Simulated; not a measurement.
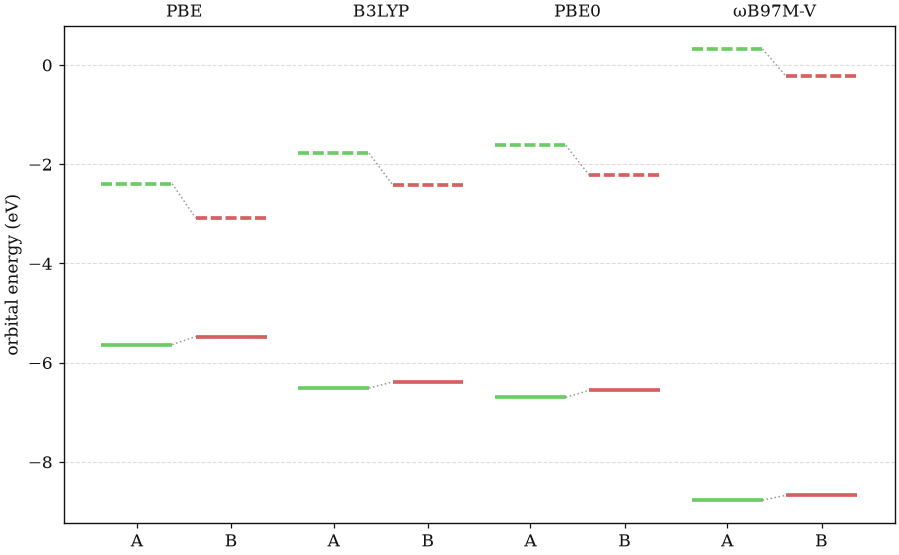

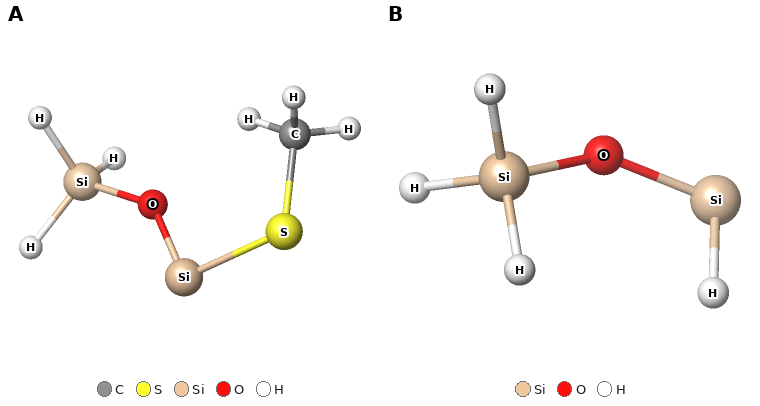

One change: A, CH₆OSSi₂ (SMILES CS[Si]O[SiH3]), becomes B, Si₂H₄O (SMILES [SiH]O[SiH3]). CH₃S (bound through S) on Si is replaced by H. HOMO (solid) and LUMO (dashed) computed in def2-TZVPP at PBE0-D4/def2-TZVP geometries, both minima by their frequencies, gas phase. Empty levels above zero depend strongly on the basis.

Q: What does the change do to HOMO and LUMO?

A: PBE: the HOMO rises by 0.16 eV, the LUMO falls by 0.70 eV, and the separation goes from 3.24 to 2.38 eV. B3LYP: the HOMO rises by 0.12 eV, the LUMO falls by 0.63 eV, and the separation goes from 4.73 to 3.98 eV. PBE0: the HOMO rises by 0.14 eV, the LUMO falls by 0.61 eV, and the separation goes from 5.08 to 4.33 eV. ωB97M-V: the HOMO rises by 0.10 eV, the LUMO falls by 0.55 eV, and the separation goes from 9.09 to 8.44 eV.

Q: Do the functionals agree on the effect?

A: They agree on the direction for both levels; the HOMO shift lies between 0.10 and 0.16 eV and the LUMO shift between −0.70 and −0.55 eV, while the separations themselves differ by up to 6.1 eV between functionals.

Note: one conformer of each flexible molecule.
